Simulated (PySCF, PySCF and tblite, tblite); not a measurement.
# C8H7FO2: conformers and averaged spectra

Aim: find the conformers of C8H7FO2 (`COC(=O)c1ccc(F)cc1`), weigh them, and average their properties.

Computed with tblite 0.8.0 (tight binding) and PySCF 2.14.0 (DFT, with response routines of our own); each step states its level. Atoms count from 0 throughout.

## 1. The starting structure

18 atoms, charge 0, multiplicity 1; geometry from: MMFF94s geometry.

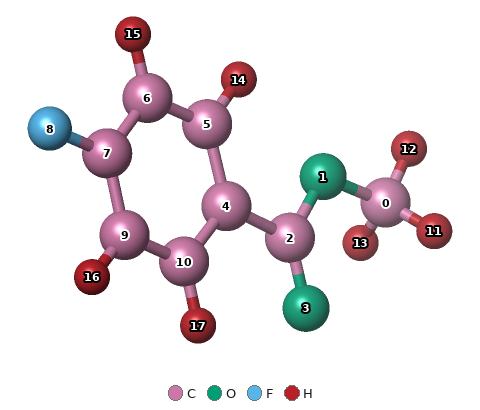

The starting geometry (carbon pink, oxygen teal, fluorine blue, hydrogen red), atoms numbered.

## 2. GFN2-xTB relaxation, conformer 1

Job settings and geometry (Å):

```
{"job": {"xc": "GFN2-xTB", "basis": "xTB", "kind": "relax"}, "charge": 0, "multiplicity": 1}
C      3.439600     0.333200     0.041100
O      2.016000     0.560100     0.095500
C      1.289200    -0.557200    -0.136300
O      1.717200    -1.656500    -0.404500
C     -0.175300    -0.245900    -0.048100
C     -0.660100     1.040400     0.238300
C     -2.030500     1.279100     0.303600
C     -2.913600     0.235700     0.082800
F     -4.232500     0.457100     0.144300
C     -2.465100    -1.048700    -0.211800
C     -1.089400    -1.288800    -0.285300
H      3.736000    -0.396600     0.799000
H      3.926000     1.286700     0.262900
H      3.727200     0.004800    -0.962500
H      0.025200     1.875600     0.424000
H     -2.417200     2.266900     0.548000
H     -3.171600    -1.845100    -0.388000
H     -0.729800    -2.294600    -0.514600
```

Run with:

```sh
> OMP_NUM_THREADS=1 python ens_run.py task.json out
```

The driver reads the study from task.json and runs its stages one after another.

Log:

```text
step      E/eV     max force
  0    -913.19598    1.359
  1    -913.24851    0.427
  2    -913.26696    0.267
  3    -913.27249    0.263
  4    -913.27743    0.139
  5    -913.27936    0.111
  6    -913.28073    0.128
  7    -913.28162    0.072
  8    -913.28219    0.045
  9    -913.28247    0.043
 10    -913.28263    0.036
 11    -913.28263    0.036
 12    -913.28271    0.026
 13    -913.28286    0.035
 14    -913.28293    0.041
 15    -913.28303    0.028
 16    -913.28312    0.017
 17    -913.28316    0.017
 18    -913.28320    0.015
 19    -913.28322    0.013
 20    -913.28323    0.012
 21    -913.28324    0.012
 22    -913.28325    0.007
 23    -913.28325    0.005
 24    -913.28326    0.005
 25    -913.28326    0.005
 26    -913.28326    0.005
 27    -913.28327    0.006
 28    -913.28327    0.006
 29    -913.28327    0.004
 30    -913.28327    0.005
 31    -913.28328    0.004
 32    -913.28328    0.004
```

Relaxing gained 0.087 eV and moved the atoms by 0.03 Å on average (rms).

## 3. Shieldings, conformer 1: PBE0/pcSseg-1 in chloroform

Job settings and geometry (Å):

```
{"job": {"xc": "PBE0", "basis": "pcSseg-1", "solvent": "chloroform", "kind": "nmr", "pop": true}, "charge": 0, "multiplicity": 1}
C      3.425353     0.332159     0.042044
O      2.022568     0.542123     0.102202
C      1.260818    -0.535479    -0.137046
O      1.717435    -1.623002    -0.390119
C     -0.190422    -0.236801    -0.054183
C     -0.662420     1.039912     0.241405
C     -2.021597     1.276713     0.309898
C     -2.894718     0.226315     0.080413
F     -4.219169     0.456389     0.147209
C     -2.449968    -1.051455    -0.215182
C     -1.089570    -1.277100    -0.281346
H      3.728507    -0.415807     0.777569
H      3.886259     1.292151     0.259764
H      3.714194    -0.016951    -0.951454
H      0.038991     1.839868     0.416013
H     -2.411873     2.256150     0.537089
H     -3.163497    -1.841475    -0.387167
H     -0.699653    -2.257391    -0.508766
```

Log:

```text
coarse grid: 16288 points
cycle   1  E = -558.4444344273  dE =  2.114e+00  |g| = 9.450e-01  |ddm| = 4.210e+00
cycle   2  E = -558.1667488160  dE =  2.777e-01  |g| = 1.562e+00  |ddm| = 2.187e+00
cycle   3  E = -558.5969655199  dE = -4.302e-01  |g| = 2.347e-01  |ddm| = 1.570e+00
cycle   4  E = -558.6062367423  dE = -9.271e-03  |g| = 8.676e-02  |ddm| = 2.410e-01
cycle   5  E = -558.6074838959  dE = -1.247e-03  |g| = 1.977e-02  |ddm| = 6.497e-02
cycle   6  E = -558.6075680424  dE = -8.415e-05  |g| = 4.454e-03  |ddm| = 2.177e-02
cycle   7  E = -558.6075720321  dE = -3.990e-06  |g| = 1.372e-03  |ddm| = 4.723e-03
final grid: 161288 points
cycle   8  E = -558.6997301008  dE = -3.239e-05  |g| = 1.367e-02  |ddm| = 5.953e-02
cycle   9  E = -558.6996899454  dE =  4.016e-05  |g| = 2.048e-02  |ddm| = 2.897e-02
cycle  10  E = -558.6997652778  dE = -7.533e-05  |g| = 1.997e-03  |ddm| = 1.772e-02
cycle  11  E = -558.6997659965  dE = -7.186e-07  |g| = 5.199e-04  |ddm| = 1.711e-03
cycle  12  E = -558.6997660416  dE = -4.517e-08  |g| = 1.708e-04  |ddm| = 5.357e-04
cycle  13  E = -558.6997660469  dE = -5.288e-09  |g| = 4.027e-05  |ddm| = 1.666e-04
cycle  14  E = -558.6997660473  dE = -3.329e-10  |g| = 1.287e-05  |ddm| = 4.702e-05
converged SCF energy = -558.6997660473

GIAO shielding tensors (ppm)
atom      isotropic    diamagn.    paramagn.     s11        s22        s33       span
  0 C      132.426     241.101    -108.675    102.370    116.433    178.475     76.105
  1 O      154.316     403.722    -249.405    -31.431    242.079    252.301    283.733
  2 C       13.366     251.277    -237.910    -77.612     47.780     69.931    147.543
  3 O      -58.539     404.923    -463.461   -311.750   -199.583    335.718    647.468
  4 C       56.351     261.845    -205.494    -35.192     42.974    161.271    196.463
  5 C       47.878     250.624    -202.747    -53.558     20.008    177.183    230.741
  6 C       65.429     256.800    -191.371    -19.368     46.356    169.300    188.668
  7 C       10.330     257.758    -247.428    -80.307     29.385     81.910    162.217
  8 F      281.350     477.853    -196.502    196.582    285.788    361.682    165.100
  9 C       65.212     256.599    -191.387    -19.402     45.609    169.428    188.829
 10 C       46.891     249.156    -202.265    -59.611     21.559    178.725    238.336
 11 H       27.448      27.207       0.241     23.673     25.144     33.527      9.854
 12 H       27.504      27.099       0.406     23.316     26.153     33.044      9.728
 13 H       27.451      27.196       0.255     23.678     25.137     33.538      9.860
 14 H       23.111      33.473     -10.362     18.280     22.641     28.411     10.131
 15 H       24.119      29.298      -5.179     20.235     24.936     27.187      6.952
 16 H       24.049      28.482      -4.433     20.175     24.944     27.028      6.853
 17 H       23.004      32.789      -9.785     18.620     22.767     27.626      9.006
```

It took 82 s on 1 thread of Intel Xeon Platinum 8259CL at 2.50GHz, shared host; peak memory 1.1 GiB.

This run: HOMO -7.57 eV, LUMO -1.41 eV; dipole 2.24 D.

## 4. Averages: properties at PBE0/pcSseg-1 in chloroform

Job settings and geometry (Å):

```
{"job": {"study": "conf", "smiles": "COC(=O)c1ccc(F)cc1", "search": {"seed": 3727, "n_embed": 90, "ff_keep": 18, "window": 2.5, "nmax": 9, "temps": [150, 200, 298.15, 350, 400], "t_ref": 298.15, "order": 0.002, "w0": 200.0}, "level": {"nmr": {"xc": "PBE0", "basis": "pcSseg-1", "solvent": "chloroform"}}, "kind": "conf"}, "charge": 0, "multiplicity": 1}
C      3.425353     0.332159     0.042044
O      2.022568     0.542123     0.102202
C      1.260818    -0.535479    -0.137046
O      1.717435    -1.623002    -0.390119
C     -0.190422    -0.236801    -0.054183
C     -0.662420     1.039912     0.241405
C     -2.021597     1.276713     0.309898
C     -2.894718     0.226315     0.080413
F     -4.219169     0.456389     0.147209
C     -2.449968    -1.051455    -0.215182
C     -1.089570    -1.277100    -0.281346
H      3.728507    -0.415807     0.777569
H      3.886259     1.292151     0.259764
H      3.714194    -0.016951    -0.951454
H      0.038991     1.839868     0.416013
H     -2.411873     2.256150     0.537089
H     -3.163497    -1.841475    -0.387167
H     -0.699653    -2.257391    -0.508766
```

Log:

```text
conformer  sym    E(xTB)   E(DFT)   G(298.15 K)  weight  dipole/D
    1     Cs      0.000    0.000    0.000   1.0000    2.243

mean shielding (ppm) by class
class atoms           150 K      200 K   298.15 K      350 K      400 K
  0 C  0            132.426    132.426    132.426    132.426    132.426
  1 O  1            154.316    154.316    154.316    154.316    154.316
  2 C  2             13.366     13.366     13.366     13.366     13.366
  3 O  3            -58.538    -58.538    -58.538    -58.538    -58.538
  4 C  4             56.351     56.351     56.351     56.351     56.351
  5 C  5,10          47.384     47.384     47.384     47.384     47.384
  6 C  6,9            65.32      65.32      65.32      65.32      65.32
  7 C  7             10.329     10.329     10.329     10.329     10.329
  8 F  8            281.351    281.351    281.351    281.351    281.351
  9 H  11,12,13      27.468     27.468     27.468     27.468     27.468
 10 H  14,17         23.057     23.057     23.057     23.057     23.057
 11 H  15,16         24.084     24.084     24.084     24.084     24.084
```

The search (ETKDG and KDG, MMFF94s, GFN2-xTB) embedded 90 structures, kept 1 distinct ones after the force field and 1 after xTB; 1 was carried on (window 2.5 kcal/mol at the search's own energies). Energies: PBE0/pcSseg-1 in chloroform with D3(BJ).

Conformer by conformer (298 K):

```tsv
no.	group	mirror pair	ΔE xTB	ΔE DFT	ΔG	weight (%)	μ (D)	C0–O1–C2–O3 (°)	O1–C2–C4–C5 (°)	A, B, C (GHz)
1	Cs	no	0.00	0.00	0.00	100.0	2.24	0	0	3.49, 0.57, 0.49
```

Energies in kcal/mol. ΔG holds xTB vibrations and rotation, symmetry numbers and mirror pairs.

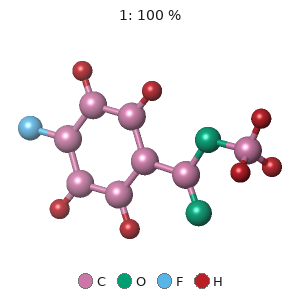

The one conformer.

Shifts against references run at the same level (13C TMS 187.6, 1H TMS 31.70, 19F CFCl3 173.7, 17O H2O 342.2 ppm of shielding), by class of atoms, at 298 K:

```tsv
atoms	environment	average
C7	aromatic carbon bearing fluorine	177.3
C2	ester carbonyl carbon	174.2
C5, C10	aromatic CH	140.2
C4	substituted aromatic carbon	131.2
C6, C9	aromatic CH	122.3
C0	methyl carbon bonded to O	55.2
H14, H17	hydrogen on an aromatic CH	8.64
H15, H16	hydrogen on an aromatic CH	7.61
H11, H12, H13	hydrogen on a methyl carbon bonded to O	4.23
O3	ester carbonyl oxygen	400.8
O1	ester alkoxy oxygen	187.9
F8	aryl fluorine	-107.7
```

Effective distances for nuclear Overhauser effects, ⟨r⁻⁶⟩^(−1/6) over all pairs of two classes (Å): H14···H15 2.79.

## 5. Shieldings, conformer 1: WP04/pcSseg-1 in acetone

Changed since step 3:

```diff
@@ -1,2 +1,2 @@
-{"job": {"xc": "PBE0", "basis": "pcSseg-1", "solvent": "chloroform", "kind": "nmr", "pop": true}, "charge": 0, "multiplicity": 1}
+{"job": {"xc": "WP04", "basis": "pcSseg-1", "solvent": "acetone", "scf": {"conv": 1e-06}, "kind": "nmr", "pop": false}, "charge": 0, "multiplicity": 1}
 C      3.425353     0.332159     0.042044
```

Log:

```text
final grid: 161288 points
cycle   1  E = -571.0704369476  dE =  1.943e+00  |g| = 1.421e+00  |ddm| = 4.340e+00
cycle   2  E = -570.3490947937  dE =  7.213e-01  |g| = 2.402e+00  |ddm| = 3.238e+00
cycle   3  E = -571.3696923954  dE = -1.021e+00  |g| = 4.414e-01  |ddm| = 2.518e+00
cycle   4  E = -571.4037776578  dE = -3.409e-02  |g| = 1.783e-01  |ddm| = 4.430e-01
cycle   5  E = -571.4086299767  dE = -4.852e-03  |g| = 5.652e-02  |ddm| = 1.356e-01
cycle   6  E = -571.4092981529  dE = -6.682e-04  |g| = 8.523e-03  |ddm| = 5.128e-02
cycle   7  E = -571.4093111452  dE = -1.299e-05  |g| = 3.440e-03  |ddm| = 9.410e-03
cycle   8  E = -571.4093136929  dE = -2.548e-06  |g| = 8.458e-04  |ddm| = 3.036e-03
cycle   9  E = -571.4093138304  dE = -1.375e-07  |g| = 3.666e-04  |ddm| = 1.014e-03
converged SCF energy = -571.4093138304

GIAO shielding tensors (ppm)
atom      isotropic    diamagn.    paramagn.     s11        s22        s33       span
  0 C      117.693     240.938    -123.245     88.002    100.366    164.713     76.711
  1 O      135.386     406.989    -271.603    -47.898    222.743    231.314    279.212
  2 C       -0.777     254.304    -255.081    -92.129     33.884     55.915    148.044
  3 O      -56.798     407.717    -464.515   -295.040   -198.937    323.581    618.621
  4 C       42.835     261.142    -218.307    -47.275     28.514    147.267    194.542
  5 C       35.975     252.560    -216.585    -65.256      8.797    164.383    229.639
  6 C       52.919     257.620    -204.701    -31.681     32.758    157.680    189.361
  7 C       -3.031     259.963    -262.994    -91.147     15.596     66.458    157.605
  8 F      286.448     482.311    -195.863    203.451    299.188    356.704    153.253
  9 C       52.907     257.074    -204.167    -31.351     32.359    157.714    189.065
 10 C       35.321     250.818    -215.497    -70.850     11.478    165.334    236.184
 11 H       27.762      27.458       0.304     24.309     25.610     33.366      9.057
 12 H       27.869      27.105       0.764     23.956     26.574     33.076      9.120
 13 H       27.765      27.444       0.322     24.316     25.604     33.376      9.060
 14 H       23.648      34.815     -11.167     19.036     22.984     28.924      9.888
 15 H       24.587      29.425      -4.838     20.809     25.143     27.808      6.998
 16 H       24.539      28.354      -3.815     20.759     25.178     27.680      6.921
 17 H       23.603      33.829     -10.225     19.381     23.143     28.285      8.904
```

Run time: 61 s. Hardware: 1 thread of Intel Xeon Platinum 8259CL at 2.50GHz, shared host; peak memory 1.3 GiB.

In short: HOMO -8.75 eV, LUMO -3.62 eV; dipole 2.43 D.

## 6. Single-point energy, conformer 1: r2SCAN/def2-SVP in acetone

Changed since step 5:

```diff
@@ -1,2 +1,2 @@
-{"job": {"xc": "WP04", "basis": "pcSseg-1", "solvent": "acetone", "scf": {"conv": 1e-06}, "kind": "nmr", "pop": false}, "charge": 0, "multiplicity": 1}
+{"job": {"xc": "r2SCAN", "basis": "def2-SVP", "solvent": "acetone", "kind": "sp"}, "charge": 0, "multiplicity": 1}
 C      3.425353     0.332159     0.042044
```

Log:

```text
coarse grid: 74408 points
cycle   1  E = -558.4790889068  dE =  1.688e+00  |g| = 9.824e-01  |ddm| = 5.244e+00
cycle   2  E = -557.9782919867  dE =  5.008e-01  |g| = 1.842e+00  |ddm| = 3.056e+00
cycle   3  E = -558.6322100609  dE = -6.539e-01  |g| = 3.853e-01  |ddm| = 2.303e+00
cycle   4  E = -558.6611854427  dE = -2.898e-02  |g| = 1.155e-01  |ddm| = 4.495e-01
cycle   5  E = -558.6634868282  dE = -2.301e-03  |g| = 3.873e-02  |ddm| = 1.227e-01
cycle   6  E = -558.6638294358  dE = -3.426e-04  |g| = 7.263e-03  |ddm| = 4.769e-02
cycle   7  E = -558.6638402636  dE = -1.083e-05  |g| = 2.741e-03  |ddm| = 1.179e-02
cycle   8  E = -558.6638420469  dE = -1.783e-06  |g| = 8.619e-04  |ddm| = 3.695e-03
final grid: 161288 points
cycle   9  E = -558.6660288792  dE = -2.884e-07  |g| = 2.914e-03  |ddm| = 7.204e-03
cycle  10  E = -558.6660231813  dE =  5.698e-06  |g| = 5.817e-03  |ddm| = 8.887e-03
cycle  11  E = -558.6660306174  dE = -7.436e-06  |g| = 7.461e-04  |ddm| = 6.222e-03
cycle  12  E = -558.6660307316  dE = -1.143e-07  |g| = 1.574e-04  |ddm| = 7.852e-04
cycle  13  E = -558.6660307367  dE = -5.100e-09  |g| = 2.981e-05  |ddm| = 1.692e-04
cycle  14  E = -558.6660307369  dE = -1.864e-10  |g| = 1.448e-05  |ddm| = 5.396e-05
converged SCF energy = -558.6660307369
```

It took 32 s on 1 thread of Intel Xeon Platinum 8259CL at 2.50GHz, shared host; peak memory 0.96 GiB.

In short: HOMO -6.62 eV, LUMO -2.05 eV; dipole 2.25 D.

## 7. The ensemble: properties at WP04/pcSseg-1 in acetone

Changed since step 4:

```diff
@@ -1,2 +1,2 @@
-{"job": {"study": "conf", "smiles": "COC(=O)c1ccc(F)cc1", "search": {"seed": 3727, "n_embed": 90, "ff_keep": 18, "window": 2.5, "nmax": 9, "temps": [150, 200, 298.15, 350, 400], "t_ref": 298.15, "order": 0.002, "w0": 200.0}, "level": {"nmr": {"xc": "PBE0", "basis": "pcSseg-1", "solvent": "chloroform"}}, "kind": "conf"}, "charge": 0, "multiplicity": 1}
+{"job": {"study": "conf", "smiles": "COC(=O)c1ccc(F)cc1", "search": {"seed": 3727, "n_embed": 90, "ff_keep": 18, "window": 2.5, "nmax": 9, "temps": [150, 200, 298.15, 350, 400], "t_ref": 298.15, "order": 0.002, "w0": 200.0}, "level": {"nmr": {"xc": "WP04", "basis": "pcSseg-1", "solvent": "acetone", "scf": {"conv": 1e-06}}, "sp": {"xc": "r2SCAN", "basis": "def2-SVP", "solvent": "acetone"}, "change": "WP04/pcSseg-1; solvent acetone; energies r2SCAN/def2-SVP; conv 1e-06", "top": 4}, "kind": "conf"}, "charge": 0, "multiplicity": 1}
 C      3.425353     0.332159     0.042044
```

Log:

```text
conformer  sym    E(xTB)   E(DFT)   G(298.15 K)  weight  dipole/D
    1     Cs      0.000    0.000    0.000   1.0000    2.248

mean shielding (ppm) by class
class atoms           150 K      200 K   298.15 K      350 K      400 K
  0 C  0            117.693    117.693    117.693    117.693    117.693
  1 O  1            135.387    135.387    135.387    135.387    135.387
  2 C  2             -0.776     -0.776     -0.776     -0.776     -0.776
  3 O  3            -56.798    -56.798    -56.798    -56.798    -56.798
  4 C  4             42.835     42.835     42.835     42.835     42.835
  5 C  5,10          35.648     35.648     35.648     35.648     35.648
  6 C  6,9           52.913     52.913     52.913     52.913     52.913
  7 C  7             -3.031     -3.031     -3.031     -3.031     -3.031
  8 F  8            286.448    286.448    286.448    286.448    286.448
  9 H  11,12,13      27.799     27.799     27.799     27.799     27.799
 10 H  14,17         23.626     23.626     23.626     23.626     23.626
 11 H  15,16         24.563     24.563     24.563     24.563     24.563
```

Run time: 92 s. Hardware: 1 thread of Intel Xeon Platinum 8259CL at 2.50GHz, shared host. This counts the runs that the step sums up.

Against the first level, at 298 K (shieldings, ppm; largest changes first):

```tsv
atoms	PBE0/pcSseg-1 in chloroform	WP04/pcSseg-1 in acetone	change
O1	154.3	135.4	-18.9
C0	132.4	117.7	-14.7
C2	13.4	-0.8	-14.1
C4	56.4	42.8	-13.5
C7	10.3	-3.0	-13.4
C6, C9	65.3	52.9	-12.4
C5, C10	47.4	35.6	-11.7
F8	281.4	286.4	+5.1
O3	-58.5	-56.8	+1.7
H14, H17	23.06	23.63	+0.57
```

Weights: from PBE0/pcSseg-1 in chloroform energies 1: 100 %; from r2SCAN/def2-SVP in acetone energies 1: 100 % (with a dispersion term where the level has one and the same thermal terms, so they don't follow from the SCF energies alone).

## 8. Results

| quantity | value |
| --- | --- |
| conformers | 1; the first in weight is no. 1 (Cs), 100 % at 298 K |
| root-mean-square dipole | 2.24 D |
| averaged 13C shifts (PBE0/pcSseg-1 in chloroform) | 177.3, 174.2, 140.2, 131.2, 122.3, 55.2 ppm |
| averaged 1H shifts (PBE0/pcSseg-1 in chloroform) | 8.64, 7.61, 4.23 ppm |
| averaged 19F shifts (PBE0/pcSseg-1 in chloroform) | -107.7 ppm |

**Reading.** The search found one conformer in the window, so the averages are its own values. Going from PBE0/pcSseg-1 in chloroform to WP04/pcSseg-1 in acetone moves O1 most, by 18.9 ppm of raw shielding.
